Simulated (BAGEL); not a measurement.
**RASCI/cc-pVDZ (density fitting with cc-pvtz-jkfit, max holes 2, max particles 1, ras first 10, ras sizes (3, 4, 3)) run of C3H2N (SMILES C#CC=[N])**

Aim: the energy difference between two shapes of C3H2N at RASCI/cc-pVDZ (density fitting with cc-pvtz-jkfit, max holes 2, max particles 1, ras first 10, ras sizes (3, 4, 3)), from 2 runs. 

Program for the calculation: BAGEL 1.2.2.

7 further runs of the same task are left out: 5 that didn't finish, 2 set aside as unsound or not needed.

## Step 1: Starting point

The species is C3H2N (6 atoms), meant as a doublet with charge 0. SMILES: `C#CC=[N]`. The coordinates come from a GFN2-xTB relaxation.

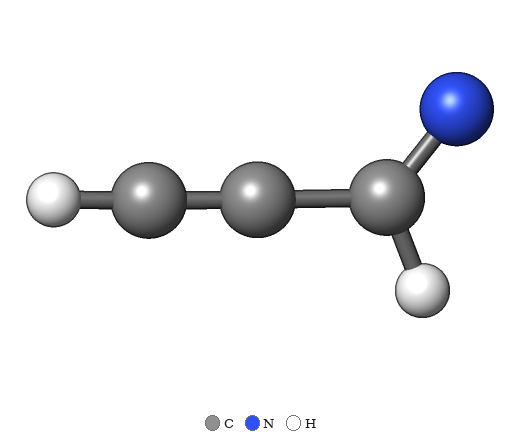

Viewed from a chosen angle; carbon grey, nitrogen blue, hydrogen white.

## Step 2: A single-point energy at RASCI/cc-pVDZ (density fitting with cc-pvtz-jkfit, max holes 2, max particles 1, ras first 10, ras sizes (3, 4, 3))

Contents of rasci.json:

```json
{ "bagel": [

{
  "title": "molecule",
  "basis": "cc-pvdz.json",
  "df_basis": "cc-pvtz-jkfit",
  "angstrom": "true",
  "geometry": [
    { "atom": "C", "xyz": [    1.037570,   -0.555660,   -0.979260 ] },
    { "atom": "C", "xyz": [    0.219620,   -0.118800,   -0.217820 ] },
    { "atom": "C", "xyz": [   -0.744390,    0.382350,    0.702250 ] },
    { "atom": "N", "xyz": [   -1.463420,   -0.243910,    1.472710 ] },
    { "atom": "H", "xyz": [    1.746480,   -0.949390,   -1.646080 ] },
    { "atom": "H", "xyz": [   -0.795850,    1.485420,    0.668190 ] }
  ]
},
{
  "title": "hf",
  "charge": 1
},
{
  "title": "ras",
  "nstate": 2,
  "active": [[10, 11, 12], [13, 14, 15, 16], [17, 18, 19]],
  "max_holes": 2,
  "max_particles": 1,
  "nspin": 1,
  "thresh": 1.0e-7
}

]}
```

The basis set cc-pVDZ is read from a file made from the Basis Set Exchange's data (not shown).

On the command line:

```bash
$ BAGEL_NUM_THREADS=1 BAGEL rasci.json > rasci.out
```

What it wrote:

```text
* using 1 threads per process

  ===============================================================
  ===============================================================

  *** Geometry ***

  { "atom" : "C", "xyz" : [      1.960723,     -1.050045,     -1.850533 ] },
  { "atom" : "C", "xyz" : [      0.415022,     -0.224499,     -0.411620 ] },
  { "atom" : "C", "xyz" : [     -1.406693,      0.722537,      1.327060 ] },
  { "atom" : "N", "xyz" : [     -2.765463,     -0.460923,      2.783019 ] },
  { "atom" : "H", "xyz" : [      3.300369,     -1.794087,     -3.110640 ] },
  { "atom" : "H", "xyz" : [     -1.503939,      2.807037,      1.262696 ] },

  Number of auxiliary basis functions:      376

  Since a DF basis is specified, we compute 2- and 3-index integrals:
    o Being stored without compression. Storage requirement is 0.013 GB

  Number of basis functions:       66
  Number of electrons      :       27

    * METHOD: MOLECULE                             0.10

  *** RHF ***

  === Nuclear Repulsion ===
    83.7317575099

      * DIIS with orbital gradients will be used.

[... 6 lines left out ...]
    * SCF iteration converged.
[... 1 line left out ...]
    * Permanent dipole moment:
[... 158 lines left out ...]
                 * taskab                                      0.01

     15  0 *    -169.12600036     7.29e-08      0.01
     15  1      -168.98880194     3.04e-07      0.00
                 * taskaa                                      0.00
                 * taskbb                                      0.00
                 * taskab                                      0.01

     16  0 *    -169.12600036     7.29e-08      0.01
     16  1      -168.98880194     1.16e-07      0.00
                 * taskaa                                      0.00
                 * taskbb                                      0.00
                 * taskab                                      0.01

     17  0 *    -169.12600036     7.29e-08      0.01
     17  1 *    -168.98880194     5.60e-08      0.00

     * ci vector   0, <S^2> = 0.7500, E =     -169.12600036
       222-2a..-...    -0.8961755153
       222-aab.-...    -0.2025741748
       2a2-2ab.-...    -0.1951775654
       222-baa.-...     0.1647797535
       2b2-2aa.-...     0.1367707362
       2.2-2a2.-...    -0.1225910916
       22.-2a.2-...    -0.0694129064
       2a2-2ba.-...    -0.0584068292

     * ci vector   1, <S^2> = 0.7500, E =     -168.98880194
       2a2-22..-...    -0.6831207081
       222-2.a.-...    -0.4526152424
       222-a2..-...    -0.4285905528
       2.2-22a.-...     0.1602008223
       2a2-b2a.-...     0.1512427939
       2b2-a2a.-...     0.1438661421
       222-.2a.-...     0.1427543129
       2.2-22..-..a     0.0523973573

    * METHOD: RAS                                  0.34

  ===============================================================
```

Wall time 1.1 s (1 thread of Arm Neoverse V2, shared host); peak memory 0.14 GiB.

## Step 3: The distorted shape

Contents of job.json:

```json
{ "bagel" : [

{
  "title" : "molecule",
  "basis" : "cc-pvdz.json",
  "df_basis" : "cc-pvtz-jkfit",
  "angstrom" : true,
  "geometry" : [
    { "atom" : "C", "xyz" : [    1.011366,   -0.619210,   -0.949162 ] },
    { "atom" : "C", "xyz" : [    0.251077,   -0.057428,   -0.309053 ] },
    { "atom" : "C", "xyz" : [   -0.856922,    0.411053,    0.771885 ] },
    { "atom" : "N", "xyz" : [   -1.448403,   -0.319518,    1.495996 ] },
    { "atom" : "H", "xyz" : [    1.860924,   -1.090145,   -1.591541 ] },
    { "atom" : "H", "xyz" : [   -0.736147,    1.465927,    0.638285 ] }
  ]
},
{
  "title" : "hf",
  "charge" : 1
},
{
  "title" : "ras",
  "nstate" : 2,
  "active" : [[10, 11, 12], [13, 14, 15, 16], [17, 18, 19]],
  "max_holes" : 2,
  "max_particles" : 1,
  "nspin" : 1,
  "thresh" : 1.0e-7
}

]}
```

The basis set cc-pVDZ is read from a file made from the Basis Set Exchange's data (not shown).

On the command line:

```bash
$ BAGEL_NUM_THREADS=1 BAGEL job.json > job.out
```

What it wrote:

```text
* using 1 threads per process

  ===============================================================
  ===============================================================

  *** Geometry ***

  { "atom" : "C", "xyz" : [      1.911205,     -1.170137,     -1.793656 ] },
  { "atom" : "C", "xyz" : [      0.474467,     -0.108523,     -0.584026 ] },
  { "atom" : "C", "xyz" : [     -1.619348,      0.776778,      1.458651 ] },
  { "atom" : "N", "xyz" : [     -2.737085,     -0.603802,      2.827023 ] },
  { "atom" : "H", "xyz" : [      3.516637,     -2.060075,     -3.007577 ] },
  { "atom" : "H", "xyz" : [     -1.391116,      2.770201,      1.206184 ] },

  Number of auxiliary basis functions:      376

  Since a DF basis is specified, we compute 2- and 3-index integrals:
    o Being stored without compression. Storage requirement is 0.013 GB

  Number of basis functions:       66
  Number of electrons      :       27

    * METHOD: MOLECULE                             0.10

  *** RHF ***

  === Nuclear Repulsion ===
    82.5811315776

      * DIIS with orbital gradients will be used.

[... 6 lines left out ...]
    * SCF iteration converged.
[... 1 line left out ...]
    * Permanent dipole moment:
[... 152 lines left out ...]
                 * taskab                                      0.01

     15  0 *    -169.06779575     6.43e-08      0.01
     15  1      -168.92779548     4.41e-07      0.00
                 * taskaa                                      0.00
                 * taskbb                                      0.00
                 * taskab                                      0.01

     16  0 *    -169.06779575     6.37e-08      0.01
     16  1      -168.92779549     2.00e-07      0.00
                 * taskaa                                      0.00
                 * taskbb                                      0.00
                 * taskab                                      0.01

     17  0 *    -169.06779575     6.36e-08      0.01
     17  1 *    -168.92779549     7.60e-08      0.00

     * ci vector   0, <S^2> = 0.7500, E =     -169.06779575
       222-2a..-...     0.9299345488
       2a2-2ab.-...     0.1644006100
       2.2-2a2.-...     0.1288781455
       222-aab.-...    -0.1223945984
       2b2-2aa.-...    -0.1169333040
       222-baa.-...     0.0974508171
       a22-22..-...    -0.0543886315
       22.-2a.2-...     0.0513852373

     * ci vector   1, <S^2> = 0.7500, E =     -168.92779549
       2a2-22..-...    -0.8209285552
       222-a2..-...     0.3924825653
       222-2.a.-...    -0.2689860377
       2.2-22a.-...     0.1344871354
       2b2-a2a.-...    -0.0907021450
       2a2-b2a.-...    -0.0834048229
       222-.2a.-...     0.0751749273
       22a-22..-...    -0.0648037138

    * METHOD: RAS                                  0.32

  ===============================================================
```

Wall time 1.1 s (1 thread of Arm Neoverse V2, shared host); peak memory 0.14 GiB.

## Step 4: What came out

At RASCI/cc-pVDZ (density fitting with cc-pvtz-jkfit, max holes 2, max particles 1, ras first 10, ras sizes (3, 4, 3)):

```
                                        quantity          value
    first shape: energy of the lowest of 2 roots  -169.12600 Eh
           first shape: lowest excitation energy        3.73 eV
distorted shape: energy of the lowest of 2 roots  -169.06780 Eh
       distorted shape: lowest excitation energy        3.81 eV
          energy change with the atoms displaced       1.584 eV
```

**Reading.** With the atoms displaced the energy rises by 1.58 eV (153 kJ/mol). The first shape isn't relaxed at this level, so the change isn't measured from a minimum.
